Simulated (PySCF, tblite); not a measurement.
# C₅H₆N₂: changes of charge, electronic excitations, EPR parameters, part 3 of 4

tblite 0.8.0 and PySCF 2.14.0. Atoms count from 0. Earlier steps stand in the parts before.

## Step 19: Electronic excitations: TDDFT CAM-B3LYP/def2-SVPD

Job settings and geometry (Å):

```
{"job": {"kind": "uv", "xc": "CAM-B3LYP", "basis": "def2-SVPD", "nstates": 6, "ntriplets": 0}, "charge": 0, "multiplicity": 1}
N      2.080065    -0.124622     0.122616
C      0.715111    -0.043347     0.045368
C      0.055757     1.191122    -0.083422
C     -1.329854     1.207365    -0.191511
N     -2.098982     0.119014    -0.184136
C     -1.470647    -1.049956    -0.063299
C     -0.093097    -1.193186     0.052382
H      2.605055     0.712135     0.332089
H      2.498737    -0.991260     0.428056
H      0.619169     2.127372    -0.100138
H     -1.848873     2.167990    -0.289965
H     -2.105104    -1.943975    -0.056838
H      0.350148    -2.187727     0.145447
```

With the program's defaults for keys left out, this is: TDDFT CAM-B3LYP/def2-SVPD, vertical, gas phase, core orbitals frozen in the response.

The program printed:

```text
coarse grid: 11280 points
cycle   1  E = -303.1872961764  dE =  1.357e+00  |g| = 4.001e-01  |ddm| = 8.756e+00
cycle   2  E = -303.1934839275  dE = -6.188e-03  |g| = 4.261e-01  |ddm| = 5.153e+00
cycle   3  E = -303.2319839883  dE = -3.850e-02  |g| = 8.233e-02  |ddm| = 3.471e+00
cycle   4  E = -303.2332752539  dE = -1.291e-03  |g| = 3.750e-02  |ddm| = 4.539e-01
cycle   5  E = -303.2336179726  dE = -3.427e-04  |g| = 6.856e-03  |ddm| = 1.853e-01
cycle   6  E = -303.2336310565  dE = -1.308e-05  |g| = 2.671e-03  |ddm| = 2.419e-02
cycle   7  E = -303.2336330419  dE = -1.985e-06  |g| = 7.151e-04  |ddm| = 7.963e-03
final grid: 110256 points
cycle   8  E = -303.2858627767  dE = -3.120e-05  |g| = 2.984e-03  |ddm| = 1.389e-01
cycle   9  E = -303.2858636216  dE = -8.449e-07  |g| = 2.598e-03  |ddm| = 2.830e-02
cycle  10  E = -303.2858651314  dE = -1.510e-06  |g| = 2.598e-04  |ddm| = 8.207e-03
cycle  11  E = -303.2858651419  dE = -1.049e-08  |g| = 2.059e-04  |ddm| = 2.130e-03
cycle  12  E = -303.2858651514  dE = -9.502e-09  |g| = 2.255e-05  |ddm| = 6.074e-04
cycle  13  E = -303.2858651515  dE = -1.105e-10  |g| = 1.593e-05  |ddm| = 2.816e-04
converged SCF energy = -303.2858651515

Static polarisability (au): isotropic 72.871, principal 43.954 81.099 93.560

Singlet excitations
state   eV       nm        f      main configurations
  1   5.2606    235.7   0.00875   H->L 0.78, H-2->L+1 0.19
  2   5.3511    231.7   0.00008   H-1->L 0.98
  3   5.5592    223.0   0.00516   H-1->L+1 0.92
  4   5.8404    212.3   0.10787   H->L+1 0.81, H-2->L 0.14
  5   6.0250    205.8   0.01433   H->L+2 0.91
  6   6.6697    185.9   0.25786   H-2->L+1 0.71, H->L 0.18
```

It took 23 s on 1 thread of Arm Neoverse V2, shared host; peak memory 0.85 GiB.

The orbitals next to the gap, with their largest atomic shares:

```
orbital      eV                      atoms
 HOMO−3  -11.37  N0 31 %, N4 23 %, C1 13 %
 HOMO−2   -8.71  C2 21 %, C6 21 %, C3 20 %
 HOMO−1   -8.59  N4 62 %, C5 11 %, C3 11 %
   HOMO   -7.87  N0 30 %, N4 17 %, C1 14 %
   LUMO    0.77  C3 18 %, C5 18 %, C6 17 %
 LUMO+1    0.90  C1 23 %, N4 18 %, C5 10 %
 LUMO+2    1.23  N0 18 %, H8 18 %, H7 18 %
```

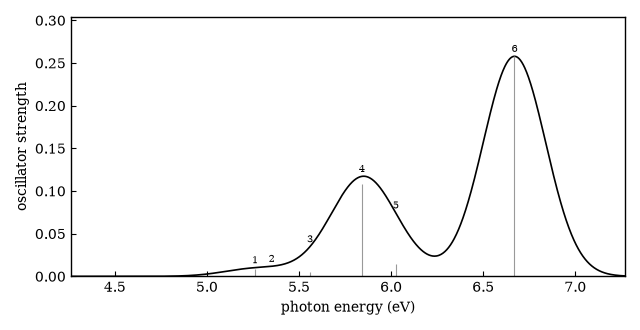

Absorption spectrum from the 6 singlet states computed; above the last one it falls off for lack of states. Lines are broadened to a width of 0.40 eV (Gaussian).

Ground-state properties from the same run:

```
           property  computed
  dipole moment (D)      4.13
polarisability (Å³)     10.80
 HOMO–LUMO gap (eV)      8.64
      −ε(HOMO) (eV)      7.87
```

## Step 20: EPR parameters (C5H6N2+ (doublet), N[C]1C=CN=C[CH+]1): UKS B3LYP, pcH-1 on C H N

Job settings and geometry (Å):

```
{"job": {"kind": "epr", "basis": "pcH-1"}, "charge": 1, "multiplicity": 2}
N      2.031139    -0.106576     0.207491
C      0.713769    -0.026153     0.064630
C      0.069891     1.245658    -0.059407
C     -1.302653     1.265437    -0.190489
N     -2.008170     0.134607    -0.313838
C     -1.458138    -1.058733    -0.058266
C     -0.094419    -1.206863     0.080905
H      2.616916     0.725271     0.227044
H      2.499968    -1.001963     0.325723
H      0.648684     2.171920    -0.075499
H     -1.853124     2.206729    -0.285193
H     -2.129313    -1.923299    -0.050495
H      0.356210    -2.197486     0.174686
```

With the program's defaults for keys left out, this is: UKS B3LYP, pcH-1 on C H N, non-relativistic, mean-field spin-orbit, GIAO.

The program printed:

```text
UKS, coarse grid
  cycle   1  E = -303.31910528  |g| = 2.52e-01
  cycle   2  E = -302.98392127  |g| = 7.93e-01
  cycle   3  E = -303.35440747  |g| = 1.21e-01
  cycle   4  E = -303.35993104  |g| = 6.47e-02
  cycle   5  E = -303.36195539  |g| = 1.63e-02
  cycle   6  E = -303.36213210  |g| = 1.02e-02
  cycle   7  E = -303.36220437  |g| = 7.97e-03
  cycle   8  E = -303.36225134  |g| = 4.35e-03
  cycle   9  E = -303.36226675  |g| = 3.04e-03
  cycle  10  E = -303.36227715  |g| = 1.81e-03
  cycle  11  E = -303.36228048  |g| = 8.36e-04
UKS, final grid
  cycle   1  E = -303.36226624  |g| = 1.56e-03
  cycle   2  E = -303.36225687  |g| = 4.77e-03
  cycle   3  E = -303.36226794  |g| = 4.26e-04
  cycle   4  E = -303.36226803  |g| = 3.97e-04
  cycle   5  E = -303.36226841  |g| = 1.12e-04
  cycle   6  E = -303.36226843  |g| = 3.57e-05
  cycle   7  E = -303.36226843  |g| = 1.58e-05
E = -303.36226843 Eh   <S^2> = 0.7801 (exact 0.7500)
g shifts (ppm)      1          2          3
  rmc          -209       -209       -209
  gc             16         13         36
  oz_so         384        851       4044
  total         191        655       3871
hyperfine (MHz)  atom isotope    a_iso     a_fc   dipolar eigenvalues
    0   14N      15.71      15.71    -17.03    -16.98     34.01
    1   13C     -21.23     -21.23     -5.29     -2.62      7.91
    2   13C      26.43      26.43    -18.98    -18.38     37.36
    3   13C     -21.61     -21.61    -19.05      6.57     12.48
    4   14N      32.67      32.67    -23.43    -20.32     43.75
    5   13C     -21.60     -21.60    -19.05      6.57     12.47
    6   13C      26.39      26.39    -18.97    -18.37     37.34
    7    1H     -26.46     -26.46    -18.30     -5.60     23.90
    8    1H     -26.46     -26.46    -18.30     -5.61     23.90
    9    1H     -12.39     -12.39     -8.05     -2.89     10.93
   10    1H      22.87      22.87     -4.08     -0.96      5.04
   11    1H      22.89      22.89     -4.08     -0.96      5.04
   12    1H     -12.40     -12.40     -8.04     -2.89     10.93
```

Run time: 44 s. Hardware: 1 thread of Arm Neoverse V2, shared host; peak memory 0.75 GiB.

Principal g values 2.00251, 2.00297, 2.00619; g(iso) = 2.00389, against 2.00232 for a free electron.

Mean a(iso) over the nuclei that a row names, and the largest dipolar term of the row (other rows stand at the frozen geometry):

```
  nuclei  isotope  a(iso) (MHz)  a(iso) (G, at g = 2.0023)  largest dipolar term (MHz)
      N4      14N          32.7                       11.7                        43.7
  H7, H8       1H         -26.5                       -9.4                        23.9
  C2, C6      13C          26.4                        9.4                        37.4
H10, H11       1H          22.9                        8.2                         5.0
  C3, C5      13C         -21.6                       -7.7                       -19.0
      C1      13C         -21.2                       -7.6                         7.9
      N0      14N          15.7                        5.6                        34.0
 H9, H12       1H         -12.4                       -4.4                        10.9
```

Mulliken spin populations:

N0 0.34; C1 0.03; C2 0.23; C3 -0.13; N4 0.44; C5 -0.13; C6 0.23; H7 -0.01; H8 -0.01; H9 -0.01; H10 0.01; H11 0.01; H12 -0.01

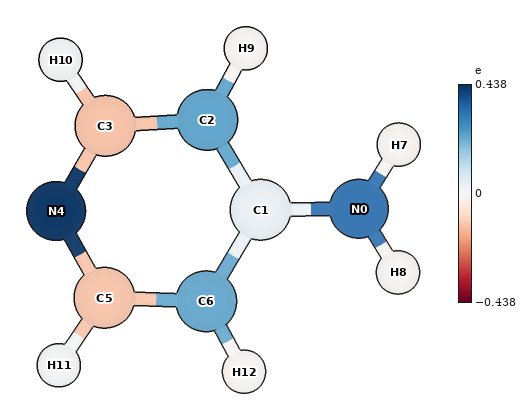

Mulliken spin populations, as colours on the atoms.

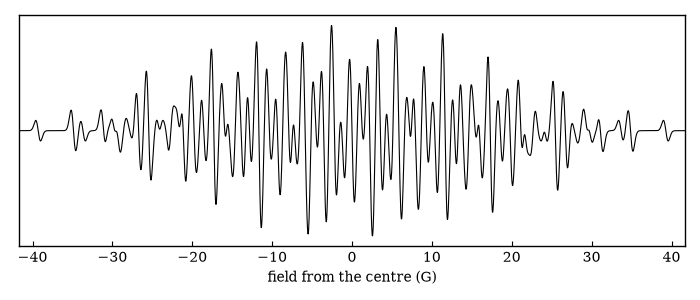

First-order isotropic spectrum (first derivative, main isotopes with spin only, couplings over 0.8 MHz, Gaussian width 0.3 G; couplings of the frozen geometry, rotation of groups not averaged beyond the rows shown).

## Step 21: Spectra of the species

Job settings and geometry (Å):

```
{"job": {"kind": "rx", "dirs": [1, -1], "geom": {"xc": "PBE0", "basis": "ma-def2-SVP", "d3": "d3bj", "grid": 1}, "level": {"xc": "wB97X", "basis": "ma-def2-SVP", "d3": "d3bj", "solvents": ["dimethylsulfoxide", "water"]}, "spectra": true}, "charge": 0, "multiplicity": 1}
N      2.080065    -0.124622     0.122616
C      0.715111    -0.043347     0.045368
C      0.055757     1.191122    -0.083422
C     -1.329854     1.207365    -0.191511
N     -2.098982     0.119014    -0.184136
C     -1.470647    -1.049956    -0.063299
C     -0.093097    -1.193186     0.052382
H      2.605055     0.712135     0.332089
H      2.498737    -0.991260     0.428056
H      0.619169     2.127372    -0.100138
H     -1.848873     2.167990    -0.289965
H     -2.105104    -1.943975    -0.056838
H      0.350148    -2.187727     0.145447
```

The program printed:

```text
uv Nc1ccncc1 +0: TDDFT CAM-B3LYP/def2-SVPD, vertical, gas phase, core orbitals frozen in the response
epr N[C]1C=CN=C[CH+]1 +1: UKS B3LYP, pcH-1 on C H N, non-relativistic, mean-field spin-orbit, GIAO
```

Run time: 67 s. Hardware: 1 thread of Arm Neoverse V2, shared host; peak memory 0.75 GiB.

This step only lists the spectra that were run on the species above.

## Step 22: Single point (C5H6N2): BP86/def2-SVPD

Geometry: PBE0-D3(BJ)/ma-def2-SVP.

Settings changed since step 21:

```diff
@@ -1,2 +1,2 @@
-{"job": {"kind": "rx", "dirs": [1, -1], "geom": {"xc": "PBE0", "basis": "ma-def2-SVP", "d3": "d3bj", "grid": 1}, "level": {"xc": "wB97X", "basis": "ma-def2-SVP", "d3": "d3bj", "solvents": ["dimethylsulfoxide", "water"]}, "spectra": true}, "charge": 0, "multiplicity": 1}
+{"job": {"kind": "sp", "xc": "BP86", "basis": "def2-SVPD", "grid": 2}, "charge": 0, "multiplicity": 1}
 N      2.080065    -0.124622     0.122616
```

The program printed:

```text
coarse grid: 11280 points
cycle   1  E = -303.3289423137  dE =  9.321e-01  |g| = 5.037e-01  |ddm| = 8.771e+00
cycle   2  E = -303.2134385717  dE =  1.155e-01  |g| = 8.366e-01  |ddm| = 1.076e+01
cycle   3  E = -303.3863195956  dE = -1.729e-01  |g| = 2.403e-01  |ddm| = 8.791e+00
cycle   4  E = -303.3993422805  dE = -1.302e-02  |g| = 6.370e-02  |ddm| = 1.020e+00
cycle   5  E = -303.4002931937  dE = -9.509e-04  |g| = 2.719e-02  |ddm| = 4.311e-01
cycle   6  E = -303.4004978813  dE = -2.047e-04  |g| = 8.523e-03  |ddm| = 6.943e-02
cycle   7  E = -303.4005146676  dE = -1.679e-05  |g| = 1.106e-03  |ddm| = 3.622e-02
cycle   8  E = -303.4005149421  dE = -2.745e-07  |g| = 4.633e-04  |ddm| = 4.341e-03
final grid: 110256 points
cycle   9  E = -303.4483042880  dE = -5.174e-05  |g| = 5.191e-03  |ddm| = 3.297e-01
cycle  10  E = -303.4482921780  dE =  1.211e-05  |g| = 8.717e-03  |ddm| = 6.441e-02
cycle  11  E = -303.4483098434  dE = -1.767e-05  |g| = 1.859e-03  |ddm| = 4.949e-02
cycle  12  E = -303.4483106807  dE = -8.372e-07  |g| = 4.094e-04  |ddm| = 8.183e-03
cycle  13  E = -303.4483107055  dE = -2.489e-08  |g| = 2.881e-04  |ddm| = 2.265e-03
cycle  14  E = -303.4483107300  dE = -2.445e-08  |g| = 3.182e-05  |ddm| = 8.352e-04
cycle  15  E = -303.4483107301  dE = -8.572e-11  |g| = 2.733e-05  |ddm| = 1.613e-04
converged SCF energy = -303.4483107301
```

Wall time 17 s (1 thread of Arm Neoverse V2, shared host).

## Step 23: Single point (C5H6N2+ (doublet)): BP86/def2-SVPD

Geometry: PBE0-D3(BJ)/ma-def2-SVP, that of another charge or spin state.

Settings changed since step 22:

```diff
@@ -1,2 +1,2 @@
-{"job": {"kind": "sp", "xc": "BP86", "basis": "def2-SVPD", "grid": 2}, "charge": 0, "multiplicity": 1}
+{"job": {"kind": "sp", "xc": "BP86", "basis": "def2-SVPD", "grid": 2}, "charge": 1, "multiplicity": 2}
 N      2.080065    -0.124622     0.122616
```

The program printed:

```text
final grid: 110256 points
cycle   1  E = -303.0101627640  dE =  1.239e-01  |g| = 4.142e-01  |ddm| = 2.774e+00
cycle   2  E = -301.2477556151  dE =  1.762e+00  |g| = 1.728e+00  |ddm| = 3.709e+00
cycle   3  E = -302.9967567718  dE = -1.749e+00  |g| = 4.846e-01  |ddm| = 2.503e+00
cycle   4  E = -303.0809579136  dE = -8.420e-02  |g| = 2.850e-01  |ddm| = 9.568e-01
cycle   5  E = -303.1147628118  dE = -3.380e-02  |g| = 1.809e-01  |ddm| = 3.787e-01
cycle   6  E = -303.0214045515  dE =  9.336e-02  |g| = 3.858e-01  |ddm| = 2.680e+00
cycle   7  E = -303.0313083421  dE = -9.904e-03  |g| = 3.738e-01  |ddm| = 1.752e-01
cycle   8  E = -303.0368530659  dE = -5.545e-03  |g| = 3.635e-01  |ddm| = 9.119e-02
cycle   9  E = -303.0348192574  dE =  2.034e-03  |g| = 3.674e-01  |ddm| = 2.784e-02
cycle  10  E = -303.0278500020  dE =  6.969e-03  |g| = 3.819e-01  |ddm| = 7.456e-02
cycle  11  E = -303.0351317328  dE = -7.282e-03  |g| = 3.673e-01  |ddm| = 7.142e-02
cycle  12  E = -303.1200941970  dE = -8.496e-02  |g| = 1.456e-01  |ddm| = 2.696e+00
cycle  13  E = -303.1336111353  dE = -1.352e-02  |g| = 6.153e-02  |ddm| = 7.409e-01
cycle  14  E = -303.1323410309  dE =  1.270e-03  |g| = 7.179e-02  |ddm| = 2.367e-01
cycle  15  E = -303.1353983419  dE = -3.057e-03  |g| = 3.448e-02  |ddm| = 6.108e-01
cycle  16  E = -303.1361064900  dE = -7.081e-04  |g| = 9.223e-03  |ddm| = 2.022e-01
cycle  17  E = -303.1361154673  dE = -8.977e-06  |g| = 7.180e-03  |ddm| = 1.566e-02
cycle  18  E = -303.1361395800  dE = -2.411e-05  |g| = 4.071e-03  |ddm| = 1.649e-02
cycle  19  E = -303.1361495913  dE = -1.001e-05  |g| = 1.323e-03  |ddm| = 1.625e-02
cycle  20  E = -303.1361501011  dE = -5.098e-07  |g| = 1.003e-03  |ddm| = 2.998e-03
cycle  21  E = -303.1361504639  dE = -3.628e-07  |g| = 6.409e-04  |ddm| = 1.641e-03
cycle  22  E = -303.1361506992  dE = -2.353e-07  |g| = 2.317e-04  |ddm| = 1.960e-03
cycle  23  E = -303.1361506909  dE =  8.360e-09  |g| = 2.342e-05  |ddm| = 1.259e-03
converged SCF energy = -303.1361506909
```

It took 1.9 min on 1 thread of Arm Neoverse V2, shared host; peak memory 0.51 GiB.

## Step 24: Single point (C5H6N2): BP86/def2-SVPD

Geometry: PBE0-D3(BJ)/ma-def2-SVP, that of another charge or spin state.

Job settings and geometry (Å):

```
{"job": {"kind": "sp", "xc": "BP86", "basis": "def2-SVPD", "grid": 2}, "charge": 0, "multiplicity": 1}
N      2.031139    -0.106576     0.207491
C      0.713769    -0.026153     0.064630
C      0.069891     1.245658    -0.059407
C     -1.302653     1.265437    -0.190489
N     -2.008170     0.134607    -0.313838
C     -1.458138    -1.058733    -0.058266
C     -0.094419    -1.206863     0.080905
H      2.616916     0.725271     0.227044
H      2.499968    -1.001963     0.325723
H      0.648684     2.171920    -0.075499
H     -1.853124     2.206729    -0.285193
H     -2.129313    -1.923299    -0.050495
H      0.356210    -2.197486     0.174686
```

The program printed:

```text
coarse grid: 11280 points
cycle   1  E = -303.3135512924  dE =  9.451e-01  |g| = 5.253e-01  |ddm| = 8.219e+00
cycle   2  E = -303.1291573059  dE =  1.844e-01  |g| = 9.738e-01  |ddm| = 1.162e+01
cycle   3  E = -303.3683554817  dE = -2.392e-01  |g| = 3.139e-01  |ddm| = 1.021e+01
cycle   4  E = -303.3919662970  dE = -2.361e-02  |g| = 6.349e-02  |ddm| = 9.631e-01
cycle   5  E = -303.3927672805  dE = -8.010e-04  |g| = 3.590e-02  |ddm| = 3.727e-01
cycle   6  E = -303.3931260538  dE = -3.588e-04  |g| = 9.466e-03  |ddm| = 8.612e-02
cycle   7  E = -303.3931466473  dE = -2.059e-05  |g| = 1.218e-03  |ddm| = 3.532e-02
cycle   8  E = -303.3931469736  dE = -3.264e-07  |g| = 5.712e-04  |ddm| = 4.012e-03
final grid: 110256 points
cycle   9  E = -303.4407306980  dE = -5.161e-05  |g| = 5.402e-03  |ddm| = 2.526e-01
cycle  10  E = -303.4407165930  dE =  1.411e-05  |g| = 9.339e-03  |ddm| = 5.098e-02
cycle  11  E = -303.4407367090  dE = -2.012e-05  |g| = 1.934e-03  |ddm| = 3.861e-02
cycle  12  E = -303.4407376133  dE = -9.043e-07  |g| = 4.085e-04  |ddm| = 6.895e-03
cycle  13  E = -303.4407376819  dE = -6.862e-08  |g| = 3.019e-04  |ddm| = 1.946e-03
cycle  14  E = -303.4407377084  dE = -2.652e-08  |g| = 4.002e-05  |ddm| = 8.924e-04
cycle  15  E = -303.4407377087  dE = -2.671e-10  |g| = 2.757e-05  |ddm| = 1.750e-04
converged SCF energy = -303.4407377087
```

It took 17 s on 1 thread of Arm Neoverse V2, shared host.

## Step 25: Single point (C₅H₆N₂+ (doublet), N[C]1C=CN=C[CH+]1): BP86/def2-SVPD

Geometry: PBE0-D3(BJ)/ma-def2-SVP.

Settings changed since step 24:

```diff
@@ -1,2 +1,2 @@
-{"job": {"kind": "sp", "xc": "BP86", "basis": "def2-SVPD", "grid": 2}, "charge": 0, "multiplicity": 1}
+{"job": {"kind": "sp", "xc": "BP86", "basis": "def2-SVPD", "grid": 2}, "charge": 1, "multiplicity": 2}
 N      2.031139    -0.106576     0.207491
```

The program printed:

```text
final grid: 110256 points
cycle   1  E = -302.5763077159  dE =  5.016e-01  |g| = 1.016e+00  |ddm| = 2.936e+00
cycle   2  E = -292.1095347763  dE =  1.047e+01  |g| = 3.467e+00  |ddm| = 1.152e+01
cycle   3  E = -302.7173368248  dE = -1.061e+01  |g| = 8.856e-01  |ddm| = 1.159e+01
cycle   4  E = -303.0799617816  dE = -3.626e-01  |g| = 3.728e-01  |ddm| = 3.161e+00
cycle   5  E = -303.1383859189  dE = -5.842e-02  |g| = 1.094e-01  |ddm| = 1.012e+00
cycle   6  E = -303.1335551461  dE =  4.831e-03  |g| = 1.314e-01  |ddm| = 7.073e-01
cycle   7  E = -303.1441601457  dE = -1.060e-02  |g| = 4.507e-02  |ddm| = 2.815e-01
cycle   8  E = -303.1454284049  dE = -1.268e-03  |g| = 1.216e-02  |ddm| = 1.167e-01
cycle   9  E = -303.1454895022  dE = -6.110e-05  |g| = 6.172e-03  |ddm| = 2.755e-02
cycle  10  E = -303.1454933704  dE = -3.868e-06  |g| = 5.151e-03  |ddm| = 1.319e-02
cycle  11  E = -303.1455100220  dE = -1.665e-05  |g| = 1.365e-03  |ddm| = 1.260e-02
cycle  12  E = -303.1455107823  dE = -7.604e-07  |g| = 1.047e-03  |ddm| = 6.565e-03
cycle  13  E = -303.1455113428  dE = -5.604e-07  |g| = 3.846e-04  |ddm| = 2.010e-03
cycle  14  E = -303.1455113932  dE = -5.046e-08  |g| = 1.843e-04  |ddm| = 7.306e-04
cycle  15  E = -303.1455114379  dE = -4.470e-08  |g| = 1.046e-04  |ddm| = 8.198e-04
cycle  16  E = -303.1455114451  dE = -7.171e-09  |g| = 5.082e-05  |ddm| = 2.914e-04
converged SCF energy = -303.1455114451
```

Run time: 27 s. Hardware: 1 thread of Arm Neoverse V2, shared host.

## Step 26: Single point (C₅H₆N₂): BP86/def2-SVPD in dichloromethane

Geometry: PBE0-D3(BJ)/ma-def2-SVP.

Job settings and geometry (Å):

```
{"job": {"kind": "sp", "xc": "BP86", "basis": "def2-SVPD", "grid": 2, "solvent": "dichloromethane"}, "charge": 0, "multiplicity": 1}
N      2.080065    -0.124622     0.122616
C      0.715111    -0.043347     0.045368
C      0.055757     1.191122    -0.083422
C     -1.329854     1.207365    -0.191511
N     -2.098982     0.119014    -0.184136
C     -1.470647    -1.049956    -0.063299
C     -0.093097    -1.193186     0.052382
H      2.605055     0.712135     0.332089
H      2.498737    -0.991260     0.428056
H      0.619169     2.127372    -0.100138
H     -1.848873     2.167990    -0.289965
H     -2.105104    -1.943975    -0.056838
H      0.350148    -2.187727     0.145447
```

The program printed:

```text
final grid: 110256 points
cycle   1  E = -303.4583806086  dE = -1.554e-04  |g| = 7.941e-02  |ddm| = 8.248e-01
cycle   2  E = -303.4480618526  dE =  1.032e-02  |g| = 2.125e-01  |ddm| = 2.021e+00
cycle   3  E = -303.4602725046  dE = -1.221e-02  |g| = 1.449e-02  |ddm| = 1.374e+00
cycle   4  E = -303.4603275807  dE = -5.508e-05  |g| = 4.978e-03  |ddm| = 4.451e-02
cycle   5  E = -303.4603338245  dE = -6.244e-06  |g| = 1.475e-03  |ddm| = 1.976e-02
cycle   6  E = -303.4603342444  dE = -4.199e-07  |g| = 3.787e-04  |ddm| = 7.566e-03
cycle   7  E = -303.4603342745  dE = -3.014e-08  |g| = 1.465e-04  |ddm| = 2.055e-03
cycle   8  E = -303.4603342796  dE = -5.102e-09  |g| = 3.872e-05  |ddm| = 6.520e-04
converged SCF energy = -303.4603342796
```

Wall time 7.4 s (1 thread of Arm Neoverse V2, shared host); peak memory 0.78 GiB.

## Step 27: Single point (C₅H₆N₂+ (doublet), N[C]1C=CN=C[CH+]1): BP86/def2-SVPD in dichloromethane

Geometry: PBE0-D3(BJ)/ma-def2-SVP.

Job settings and geometry (Å):

```
{"job": {"kind": "sp", "xc": "BP86", "basis": "def2-SVPD", "grid": 2, "solvent": "dichloromethane"}, "charge": 1, "multiplicity": 2}
N      2.031139    -0.106576     0.207491
C      0.713769    -0.026153     0.064630
C      0.069891     1.245658    -0.059407
C     -1.302653     1.265437    -0.190489
N     -2.008170     0.134607    -0.313838
C     -1.458138    -1.058733    -0.058266
C     -0.094419    -1.206863     0.080905
H      2.616916     0.725271     0.227044
H      2.499968    -1.001963     0.325723
H      0.648684     2.171920    -0.075499
H     -1.853124     2.206729    -0.285193
H     -2.129313    -1.923299    -0.050495
H      0.356210    -2.197486     0.174686
```

The program printed:

```text
final grid: 110256 points
cycle   1  E = -303.2151605824  dE =  1.324e-02  |g| = 1.604e-01  |ddm| = 9.718e-01
cycle   2  E = -302.9112966529  dE =  3.039e-01  |g| = 7.177e-01  |ddm| = 2.730e+00
cycle   3  E = -303.2281592702  dE = -3.169e-01  |g| = 6.613e-02  |ddm| = 2.380e+00
cycle   4  E = -303.2304300418  dE = -2.271e-03  |g| = 3.728e-02  |ddm| = 3.104e-01
cycle   5  E = -303.2309048702  dE = -4.748e-04  |g| = 1.823e-02  |ddm| = 7.271e-02
cycle   6  E = -303.2310603359  dE = -1.555e-04  |g| = 8.523e-03  |ddm| = 5.108e-02
cycle   7  E = -303.2310915279  dE = -3.119e-05  |g| = 4.027e-03  |ddm| = 2.046e-02
cycle   8  E = -303.2311005156  dE = -8.988e-06  |g| = 1.244e-03  |ddm| = 1.051e-02
cycle   9  E = -303.2311011935  dE = -6.778e-07  |g| = 5.165e-04  |ddm| = 4.155e-03
cycle  10  E = -303.2311013585  dE = -1.650e-07  |g| = 7.686e-05  |ddm| = 1.807e-03
cycle  11  E = -303.2311013623  dE = -3.795e-09  |g| = 2.651e-05  |ddm| = 2.550e-04
converged SCF energy = -303.2311013623
```

It took 15 s on 1 thread of Arm Neoverse V2, shared host; peak memory 0.72 GiB.

[end of part 3 of 4]
